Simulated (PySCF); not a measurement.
Run report: C3HF3N2, NMR shielding calculation

The run: NMR shielding calculation of C3HF3N2. Method and program: GIAO PBE0/pcSseg-1 NMR shielding, non-relativistic, gas phase (PySCF 2.14.0).

The geometry comes from this level: GFN2-xTB. Figures and captions count atoms from 1; the log counts them from 0 in places.

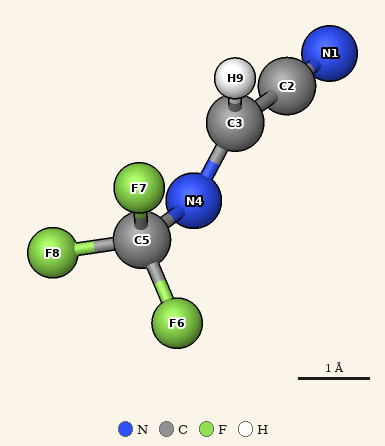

The structure (ball-and-stick view, seen at a tilt; atoms are numbered from 1 in the order of the input). Bond lengths as drawn: C–C 1.42 Å, C–F 1.33 to 1.35 Å, C–H 1.10 Å and C–N 1.14 to 1.40 Å.

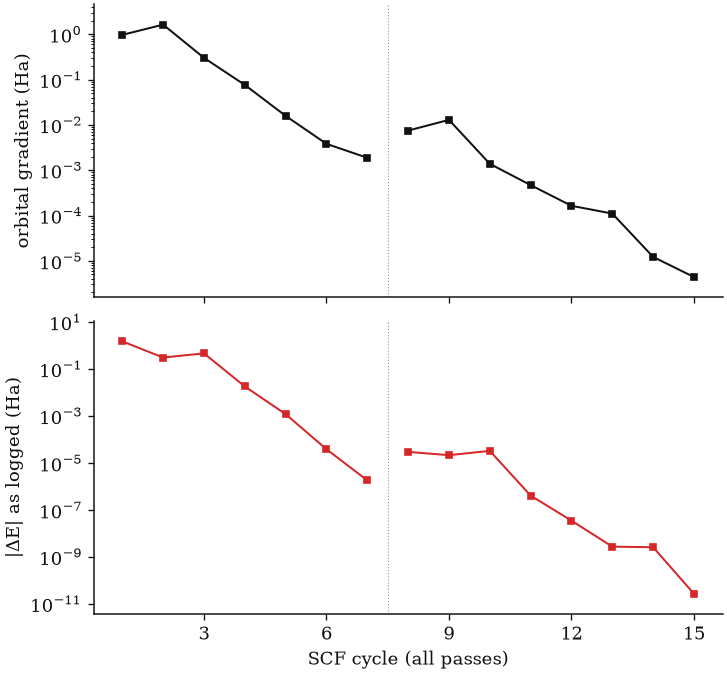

Convergence of the self-consistent field: orbital gradient and size of the energy change against the SCF cycle. The dotted line marks the change from a coarse to the final integration grid. The first 7 cycles use a coarse grid, the final grid takes over at cycle 8, and the field converges after 15 cycles in all.

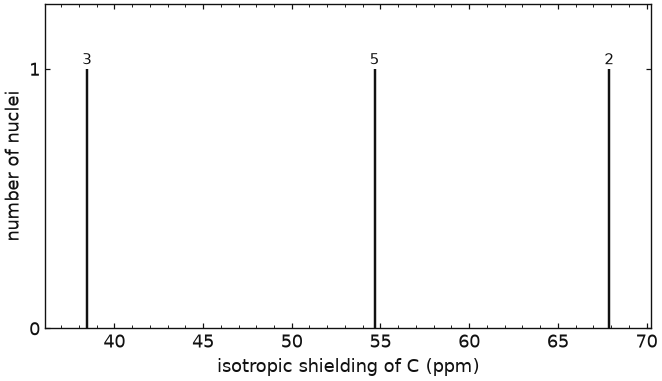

Isotropic shieldings of the carbon nuclei in this fixed geometry, labelled by atom number; shielding grows to the right, so chemical shift grows to the left. The least shielded is C3 (38.5 ppm), the most shielded C2 (67.9 ppm).

The input and output of the run follow.

The input:
```
{"job": {"kind": "nmr", "xc": "PBE0", "basis": "pcSseg-1", "pop": false}, "charge": 0, "multiplicity": 1}
N      3.227957    -0.956962     0.120059
C      2.179778    -0.510090     0.021601
C      0.907901     0.102293    -0.128285
N     -0.135292    -0.507580     0.231842
C     -1.410687     0.052829     0.105133
F     -1.998099     0.140772     1.298126
F     -1.449693     1.294547    -0.431586
F     -2.178514    -0.714851    -0.667558
H      0.924583     1.107224    -0.566437
```

The first line tells a small driver script what to run in PySCF; the rest is the geometry in Å.

Launched with:
```bash
OMP_NUM_THREADS=1 python <driver script> task.json out
```

What the program printed:
```
coarse grid: 9264 points
cycle   1  E = -523.0900521085  dE =  1.506e+00  |g| = 9.781e-01  |ddm| = 2.898e+00
cycle   2  E = -522.7830011057  dE =  3.071e-01  |g| = 1.644e+00  |ddm| = 1.524e+00
cycle   3  E = -523.2458862541  dE = -4.629e-01  |g| = 3.038e-01  |ddm| = 1.100e+00
cycle   4  E = -523.2639613459  dE = -1.808e-02  |g| = 7.672e-02  |ddm| = 2.251e-01
cycle   5  E = -523.2651572821  dE = -1.196e-03  |g| = 1.588e-02  |ddm| = 6.132e-02
cycle   6  E = -523.2651955716  dE = -3.829e-05  |g| = 3.831e-03  |ddm| = 1.167e-02
cycle   7  E = -523.2651973799  dE = -1.808e-06  |g| = 1.884e-03  |ddm| = 3.095e-03
final grid: 95792 points
cycle   8  E = -523.3270476542  dE = -2.947e-05  |g| = 7.518e-03  |ddm| = 2.281e-02
cycle   9  E = -523.3270262660  dE =  2.139e-05  |g| = 1.297e-02  |ddm| = 1.255e-02
cycle  10  E = -523.3270588470  dE = -3.258e-05  |g| = 1.387e-03  |ddm| = 7.968e-03
cycle  11  E = -523.3270592542  dE = -4.072e-07  |g| = 4.706e-04  |ddm| = 1.118e-03
cycle  12  E = -523.3270592889  dE = -3.478e-08  |g| = 1.640e-04  |ddm| = 3.395e-04
cycle  13  E = -523.3270592917  dE = -2.716e-09  |g| = 1.105e-04  |ddm| = 1.659e-04
cycle  14  E = -523.3270592942  dE = -2.567e-09  |g| = 1.220e-05  |ddm| = 7.197e-05
cycle  15  E = -523.3270592943  dE = -2.683e-11  |g| = 4.382e-06  |ddm| = 1.017e-05
converged SCF energy = -523.3270592943

GIAO shielding tensors (ppm)
atom      isotropic    diamagn.    paramagn.     s11        s22        s33       span
  0 N      -73.813     337.873    -411.687   -248.189   -202.709    229.458    477.647
  1 C       67.905     259.202    -191.296    -43.765    -43.409    290.889    334.654
  2 C       38.472     251.026    -212.554    -73.880     50.618    138.679    212.558
  3 N     -138.125     328.370    -466.494   -509.413   -118.131    213.170    722.583
  4 C       54.675     237.390    -182.715     43.534     52.951     67.539     24.005
  5 F      242.523     469.395    -226.872    181.029    223.504    323.035    142.007
  6 F      272.885     473.578    -200.694    180.418    276.561    361.674    181.256
  7 F      242.546     469.388    -226.842    181.051    223.571    323.016    141.965
  8 H       24.001      28.424      -4.422     20.862     23.523     27.620      6.758
```

Key numbers:

```csv
quantity,value
outcome,converged
total energy,−523.327059 hartree
HOMO,−9.84 eV
LUMO,−3.38 eV
dipole moment,2.21 D
"isotropic shielding, N",−138.1 to −73.8 ppm
"isotropic shielding, C",38.5 to 67.9 ppm
"isotropic shielding, F",242.5 to 272.9 ppm
"isotropic shielding, H",24.0 ppm
hardware,"1 CPU thread, shared host"
wall time,22 s
peak memory,0.69 GiB
```

Hardware used: one thread of Arm Neoverse N1. The machine was shared with other jobs.
